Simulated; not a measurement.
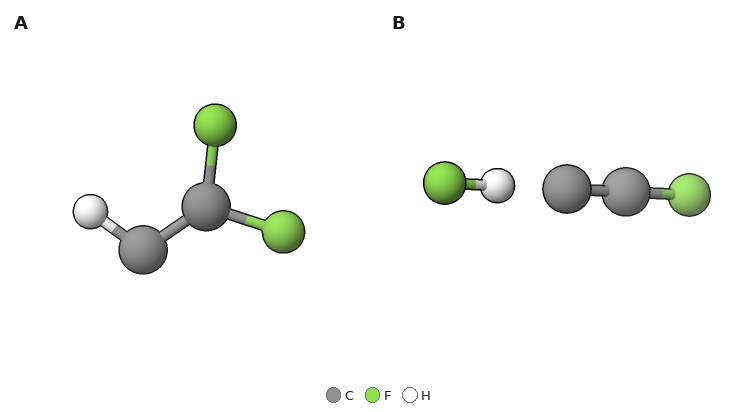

2 stationary structures of one formula. Charge −1, singlet. Geometries: PBE0-D4/def2-TZVPD. Electronic energies: ωB97M-V/def2-TZVPPD, without zero-point energy. No frequency run is at hand to confirm each as a minimum.

Rank them by energy, lowest first.

Answer. A is lowest (Cs); B lies 4.1 kcal/mol above it (C∞v).

Give E(B) − E(A) in kcal/mol at these levels too: ωB97M-V/def2-TZVPPD; RHF-CCSD(T) (frozen core)/def2-TZVPPD; r2SCAN-D4/def2-TZVPPD; PBE-D4/def2-TZVPPD; PBE0-D4/def2-TZVPD; PBE0-D4/def2-TZVPPD; B3LYP-D4/def2-TZVPPD.

```
                                level  E(B) − E(A) (kcal/mol)
                  ωB97M-V/def2-TZVPPD                    +4.1
RHF-CCSD(T) (frozen core)/def2-TZVPPD                    +1.1
                r2SCAN-D4/def2-TZVPPD                    +5.4
                   PBE-D4/def2-TZVPPD                    +2.5
                   PBE0-D4/def2-TZVPD                    +4.7
                  PBE0-D4/def2-TZVPPD                    +4.3
                 B3LYP-D4/def2-TZVPPD                    +1.8
```

Cost: 14 timed runs behind this (inputs of 5 atoms) needed 0.8 to 20 s of wall time each (median 2.5 s), on 2 threads of Intel Xeon 6975P-C. Of these: PBE-D4/def2-TZVPPD (2 runs), 0.8 to 2.2 s each; PBE0-D4/def2-TZVPD, 20 s. Each time covers all that its run computed. The hosts were shared with other jobs. The program was a development build.
